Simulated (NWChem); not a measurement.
**How basis sets differ on CH4FSi (SMILES C[SiH]F)**

The species is CH4FSi (7 atoms), meant as a doublet with charge 0. As SMILES, `C[SiH]F`. The shape is that of a PBE0-D4/def2-TZVP optimisation.

```xyz
7

C    -0.6535    0.3895   -0.2980
Si    0.9174   -0.5941   -0.1041
F     0.6407   -1.8128    0.9096
H    -1.4449   -0.2078   -0.7541
H    -0.4702    1.2609   -0.9317
H    -1.0007    0.7383    0.6796
H     2.0113    0.2260    0.4987
```

Each level gives the vertical ionisation energy (to the singlet cation) (eV). The values are calculated.

| level | kind | program | value (eV) | CPU time (all runs) |
| --- | --- | --- | --- | --- |
| UHF/6-31G* (spherical functions) | Hartree–Fock | NWChem | 8.22 | 13 s |
| UHF/6-31+G* (spherical functions) | Hartree–Fock | NWChem | 8.36 | 19 s |
| UHF/6-31++G** (spherical functions) | Hartree–Fock | NWChem | 8.34 | 29 s |
| UHF/6-311+G** | Hartree–Fock | NWChem | 8.39 | 35 s |
| UHF/6-311++G(2d,2p) | Hartree–Fock | NWChem | 8.34 | 82 s |

The values span 8.22 to 8.39 eV. Times are those of the runs behind each value, whatever else they computed, on shared processors: orders of magnitude only.

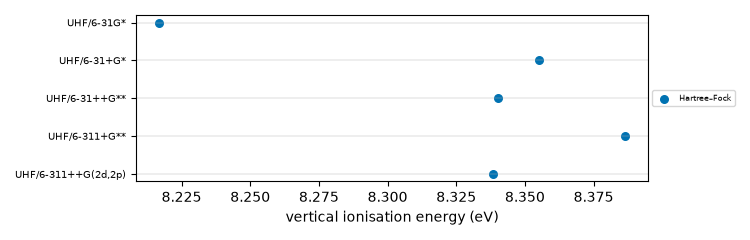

The values of the table, level by level.

Hardware used for the timed runs behind this: one thread of AMD EPYC 9R14 (Zen 4). The hosts were shared with other jobs.
